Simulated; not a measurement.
# The band structure of 1T-SrCl₂ 5 layers

1T-SrCl₂ 5 layers, with a = 4.318 Å in the plane. The plot shows bands calculated with the LDA functional (a plane-wave cutoff of 420 eV and 12 × 12 × 1 k-points). Zero is the top of the valence band.

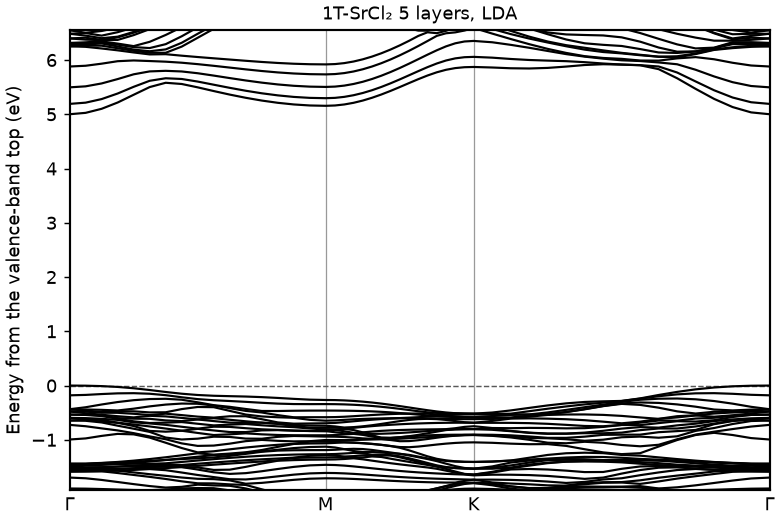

Both band edges lie at Γ on this path. The gap is 5.00 eV and direct on this path, to within 0.01 eV. Gaps from LDA tend to fall short of measured ones, often by a third or more.

| point | highest filled (eV) | lowest empty (eV) | difference (eV) |
| --- | --- | --- | --- |
| Γ | 0.00 | 5.00 | 5.00 |
| M | −0.27 | 5.16 | 5.42 |
| K | −0.52 | 5.87 | 6.39 |

The run (SCF, bands and DOS, LDA, SrCl2, 15 atoms, k-mesh 12×12×1, cutoff 420 eV) took 1.8 min on 4 threads of Arm Neoverse V1, shared host.
